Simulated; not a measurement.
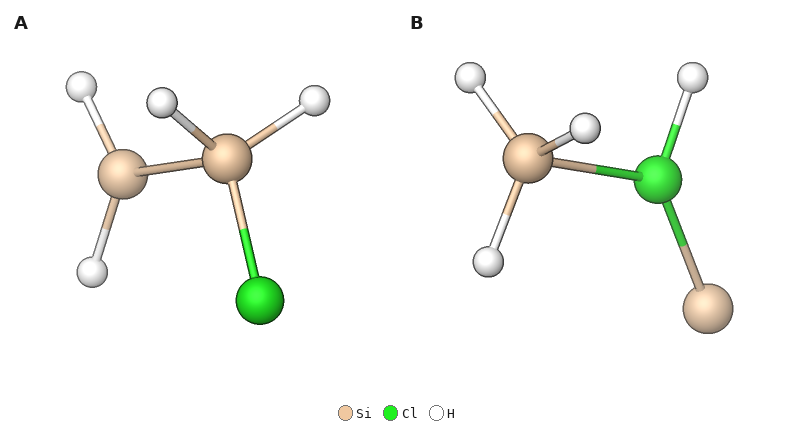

2 stationary structures of one formula. The species has charge +1 and is a spin singlet. Geometries: PBE0-D4/def2-TZVP. Electronic energies: RHF-CCSD(T) (frozen core)/def2-TZVPP, without zero-point energy. No frequency run is at hand to confirm each as a minimum. Each is one conformer, not always the lowest.

### Rank them by energy, lowest first.

A is lowest (Cs); B lies 448.4 kJ/mol above it.

Time and hardware: of two timed runs behind this (CCSD(T)/def2-TZVPP), the shorter needed 30 s of wall time and the longer 40 s, on 2 threads of Arm Neoverse N1 or Arm Neoverse V2. Shared hosts; development build.
